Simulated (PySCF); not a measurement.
Geometry relaxation of BP2H7

The run: geometry relaxation of BP2H7, SMILES P[BH2-][PH3+]. Method and program: PBE0-D3(BJ)/def2-SVP geometry optimisation, gas phase (PySCF 2.14.0).

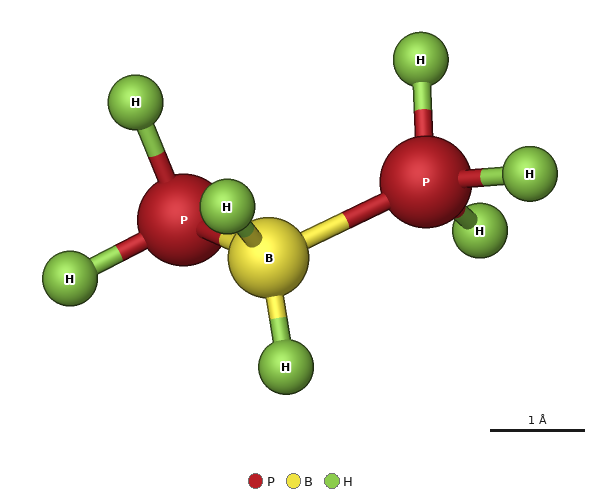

**Figure 1.** The structure as given in the input (ball-and-stick view, seen at a tilt). Bond lengths as drawn: B–H 1.18 to 1.19 Å, B–P 1.93 to 1.99 Å and H–P 1.36 to 1.41 Å.

The input:
```
{"job": {"xc": "PBE0", "basis": "def2-SVP", "d3": "d3bj", "grid": 1, "shake": 0.01, "kind": "geom"}, "charge": 0, "multiplicity": 1}
P      1.534730     0.636040     0.588560
B      0.306860    -0.769120    -0.104860
P     -1.311140     0.027930     0.589970
H      2.755650     0.105940     0.209570
H      1.476500     1.475580    -0.545990
H      0.228740    -0.842880    -1.283550
H      0.476950    -1.789420     0.481750
H     -2.576530    -0.440320     0.459230
H     -1.540590     1.342450     0.240810
H     -1.300730     0.232880     1.972220
```

The first line tells a small driver script what to run in PySCF; the rest is the geometry in Å.

Run on 1 CPU thread, shared host.

Launch command:
```bash
OMP_NUM_THREADS=1 python <driver script> task.json out
```

What the program printed:
```
step   0  E = -711.20466812  max force = 0.028884
step   1  E = -711.21137009  max force = 0.009015
step   2  E = -711.21193388  max force = 0.001716
step   3  E = -711.21211617  max force = 0.001858
step   4  E = -711.21221980  max force = 0.001964
step   5  E = -711.21225257  max force = 0.000704
step   6  E = -711.21226015  max force = 0.000136
optimisation converged
```

Trajectory as extended XYZ (Å, eV, eV/Å), 7 frames, from step=0 to step=6:
```
10
Properties=species:S:1:pos:R:3:forces:R:3 step=0 energy=-19352.86476
P     1.5347    0.6360    0.5886   -0.6042   0.3745   0.4329
B     0.3069   -0.7691   -0.1049    0.1627   0.7035   0.3849
P    -1.3111    0.0279    0.5900    1.3322  -0.1379   0.3818
H     2.7557    0.1059    0.2096    0.8028  -0.5698  -0.2363
H     1.4765    1.4756   -0.5460   -0.0269   0.3285  -0.2297
H     0.2287   -0.8429   -1.2835   -0.1701  -0.0911  -0.7446
H     0.4769   -1.7894    0.4818   -0.0553  -0.5779   0.3604
H    -2.5765   -0.4403    0.4592   -1.4853  -0.7665  -0.3386
H    -1.5406    1.3424    0.2408   -0.0627   0.8425  -0.4580
H    -1.3007    0.2329    1.9722    0.1069  -0.1058   0.4472
10
Properties=species:S:1:pos:R:3:forces:R:3 step=1 energy=-19353.04713
P     1.7495    0.7052    0.4348    0.0337   0.0174  -0.0839
B     0.4151   -0.6301   -0.2057    0.1285  -0.0994  -0.0400
P    -1.2245    0.0821    0.5186   -0.4054   0.1388   0.0025
H     2.9253    0.0290   -0.0240   -0.1487  -0.0120   0.0146
H     1.7016    1.5905   -0.6917    0.0187  -0.0351   0.0667
H     0.2560   -0.7243   -1.4119   -0.0412  -0.0143   0.0823
H     0.5622   -1.6933    0.3819   -0.0292   0.0633  -0.0514
H    -2.5160   -0.5147    0.2955    0.4636   0.0978   0.0129
H    -1.5120    1.4218    0.1337   -0.0220  -0.1349   0.0347
H    -1.2488    0.2268    1.9280    0.0021  -0.0216  -0.0384
10
Properties=species:S:1:pos:R:3:forces:R:3 step=2 energy=-19353.06247
P     1.7561    0.7081    0.4328    0.0365  -0.0316  -0.0105
B     0.4182   -0.6178   -0.2024    0.0228   0.0342   0.0067
P    -1.2218    0.0937    0.5219   -0.0846   0.0378   0.0085
H     2.9001   -0.0028   -0.0368   -0.0036   0.0002   0.0024
H     1.7219    1.5936   -0.6894    0.0079   0.0005  -0.0020
H     0.2463   -0.7176   -1.4035   -0.0258  -0.0084   0.0062
H     0.5593   -1.6779    0.3852   -0.0194   0.0057  -0.0027
H    -2.4735   -0.5374    0.2864    0.0882  -0.0165  -0.0097
H    -1.5423    1.4192    0.1351   -0.0199  -0.0179   0.0016
H    -1.2557    0.2318    1.9298   -0.0020  -0.0040  -0.0006
10
Properties=species:S:1:pos:R:3:forces:R:3 step=3 energy=-19353.06744
P     1.7787    0.7076    0.4264   -0.0087  -0.0418   0.0047
B     0.4180   -0.5992   -0.1979    0.0054   0.0955   0.0277
P    -1.2276    0.1020    0.5268    0.0912   0.0094   0.0114
H     2.9033   -0.0280   -0.0481    0.0272  -0.0037  -0.0058
H     1.7577    1.5917   -0.6964    0.0029   0.0047  -0.0150
H     0.2315   -0.7040   -1.3956   -0.0108  -0.0079  -0.0205
H     0.5502   -1.6587    0.3906   -0.0142  -0.0265   0.0109
H    -2.4480   -0.5686    0.2810   -0.0609  -0.0584  -0.0166
H    -1.5839    1.4156    0.1378   -0.0222   0.0205  -0.0065
H    -1.2712    0.2346    1.9345   -0.0100   0.0083   0.0096
10
Properties=species:S:1:pos:R:3:forces:R:3 step=4 energy=-19353.07025
P     1.8022    0.7052    0.4195   -0.0133  -0.0242   0.0039
B     0.4183   -0.5779   -0.1932   -0.0053   0.0775   0.0251
P    -1.2326    0.1092    0.5323    0.1010  -0.0120   0.0023
H     2.9112   -0.0521   -0.0590    0.0205  -0.0016  -0.0044
H     1.7939    1.5866   -0.7058    0.0000   0.0030  -0.0096
H     0.2181   -0.6873   -1.3890    0.0014  -0.0069  -0.0163
H     0.5395   -1.6393    0.3958   -0.0100  -0.0273   0.0039
H    -2.4273   -0.6028    0.2783   -0.0680  -0.0370  -0.0043
H    -1.6272    1.4112    0.1402   -0.0166   0.0174  -0.0069
H    -1.2875    0.2402    1.9401   -0.0098   0.0111   0.0062
10
Properties=species:S:1:pos:R:3:forces:R:3 step=5 energy=-19353.07115
P     1.8145    0.7030    0.4161   -0.0033  -0.0063   0.0024
B     0.4187   -0.5663   -0.1910   -0.0055   0.0297   0.0138
P    -1.2344    0.1119    0.5351    0.0362  -0.0130  -0.0056
H     2.9173   -0.0633   -0.0643    0.0041   0.0002  -0.0014
H     1.8121    1.5835   -0.7105   -0.0014   0.0004  -0.0023
H     0.2127   -0.6780   -1.3864    0.0048  -0.0036  -0.0038
H     0.5328   -1.6305    0.3970   -0.0046  -0.0124  -0.0057
H    -2.4193   -0.6209    0.2813   -0.0206  -0.0064   0.0059
H    -1.6505    1.4069    0.1393   -0.0072   0.0038  -0.0049
H    -1.2953    0.2467    1.9427   -0.0025   0.0077   0.0016
10
Properties=species:S:1:pos:R:3:forces:R:3 step=6 energy=-19353.07135
P     1.8174    0.7018    0.4159    0.0015   0.0008   0.0021
B     0.4188   -0.5635   -0.1908   -0.0032   0.0031   0.0067
P    -1.2343    0.1121    0.5356   -0.0005  -0.0056  -0.0046
H     2.9190   -0.0659   -0.0657   -0.0019   0.0006  -0.0006
H     1.8159    1.5829   -0.7104   -0.0010  -0.0003   0.0004
H     0.2122   -0.6756   -1.3863    0.0039  -0.0001   0.0007
H     0.5306   -1.6293    0.3956   -0.0020  -0.0035  -0.0070
H    -2.4182   -0.6260    0.2864    0.0023   0.0026   0.0068
H    -1.6575    1.4042    0.1361   -0.0014  -0.0027  -0.0038
H    -1.2954    0.2524    1.9428    0.0024   0.0051  -0.0006
```

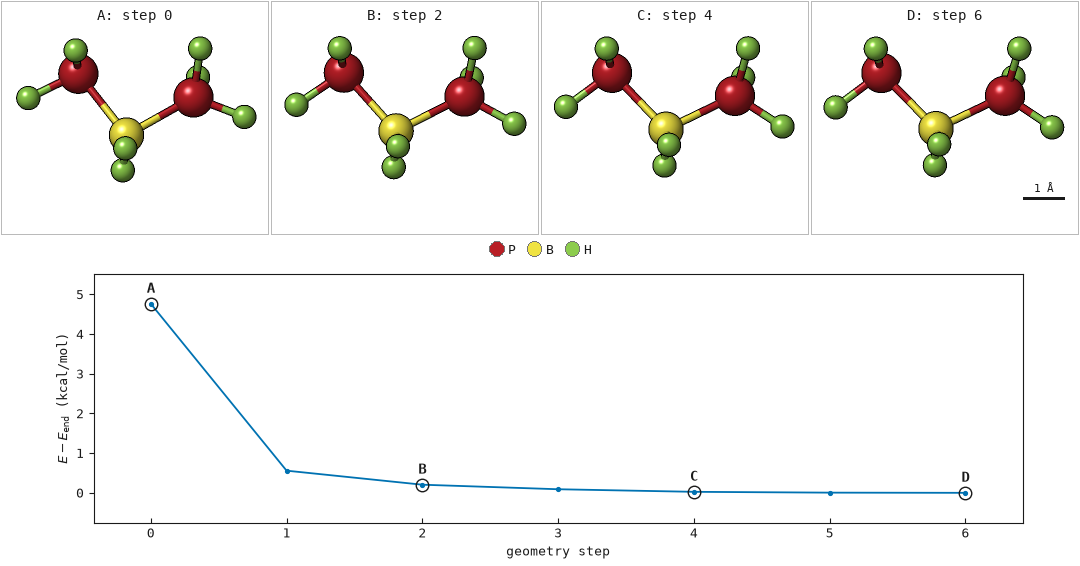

**Figure 2.** Frames of the relaxation (ball-and-stick view, seen on its broad side) above the curves, on which the letters mark them (steps are counted from 0).

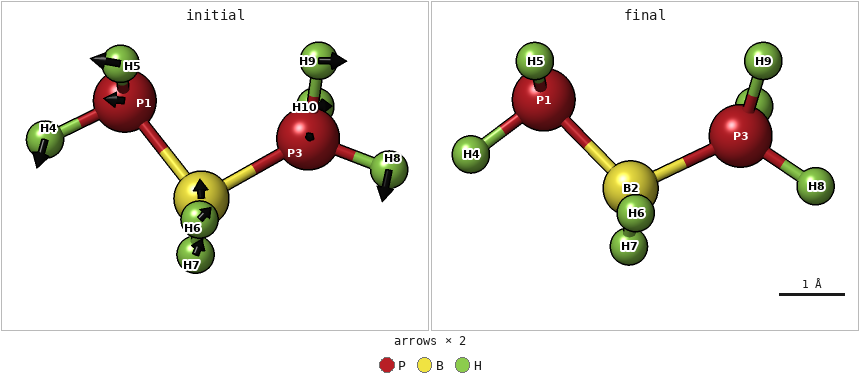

**Figure 3.** Before (left) and after (right) the relaxation, at one scale (ball-and-stick view, seen on its broad side). The black arrows give the displacements, magnified 2 times. The largest move after the best rigid fit is that of H8, 0.26 Å. Largest moves by element: H 0.26 Å, P 0.17 Å, B 0.16 Å. Among the contacts that change: P3–H8 1.356 → 1.417 Å, P1–H4 1.384 → 1.426 Å, P3–H9 1.379 → 1.417 Å, B2–H6 1.184 → 1.218 Å. Among the angles that change: P1–B2–P3 95.7° → 105.4°, B2–P3–H8 127.2° → 117.9°, P3–B2–H7 107.2° → 101.7°. The energy falls by 4.76 kcal/mol in 6 geometry steps. The largest force component goes from 1.5 to 0.007 eV/Å. (Atoms are counted from 1 in the order of the input.)

Key numbers:

| quantity | value |
| --- | --- |
| outcome | converged |
| total energy | −711.212260 hartree |
| dipole moment | 4.41 D |
| point group | C1 |
| wall time | 17 s |
| peak memory | 0.36 GiB |

Hardware: one thread of Arm Neoverse V1. The machine was shared with other jobs.
